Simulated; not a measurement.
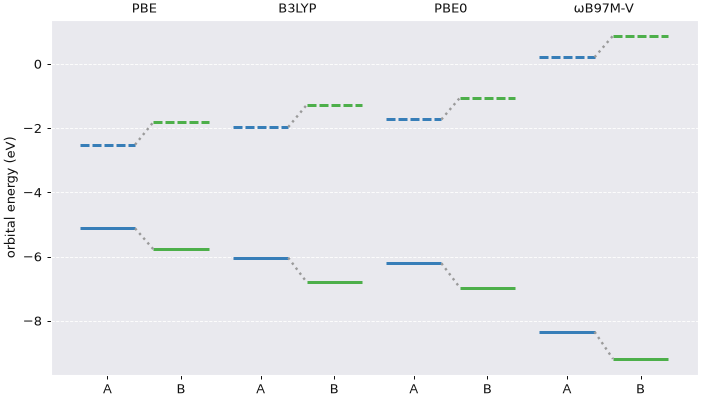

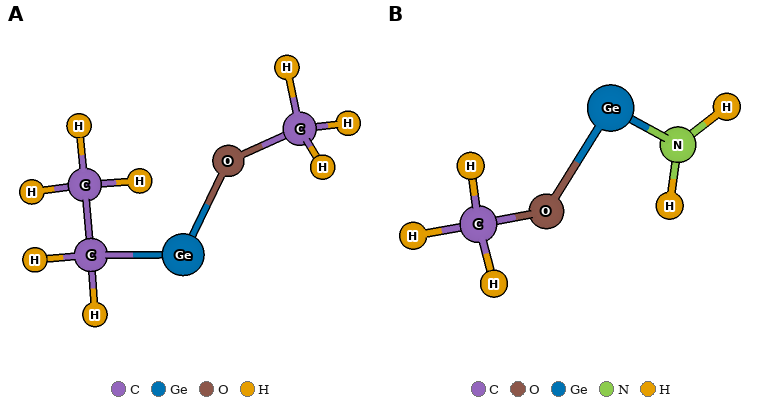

One change: A, C₃H₈GeO (SMILES C[CH2][Ge][O]C), becomes B, CH₅GeNO (SMILES C[O][Ge][NH2]). C₂H₅ on Ge is replaced by NH₂. HOMO (solid) and LUMO (dashed) computed in def2-TZVPP at PBE0-D4/def2-TZVP geometries, both minima by their frequencies, gas phase. Empty levels above zero depend strongly on the basis.

What does the change do to HOMO and LUMO?

Answer. PBE: the HOMO falls by 0.65 eV, the LUMO rises by 0.71 eV, and the separation goes from 2.61 to 3.97 eV. B3LYP: the HOMO falls by 0.76 eV, the LUMO rises by 0.69 eV, and the separation goes from 4.07 to 5.52 eV. PBE0: the HOMO falls by 0.76 eV, the LUMO rises by 0.67 eV, and the separation goes from 4.48 to 5.91 eV. ωB97M-V: the HOMO falls by 0.84 eV, the LUMO rises by 0.67 eV, and the separation goes from 8.55 to 10.06 eV.

Do the functionals agree on the effect?

Answer. They agree on the direction for both levels; the HOMO shift lies between −0.84 and −0.65 eV and the LUMO shift between 0.67 and 0.71 eV, while the separations themselves differ by up to 6.1 eV between functionals.

Known limits of this run: one conformer of each flexible molecule.
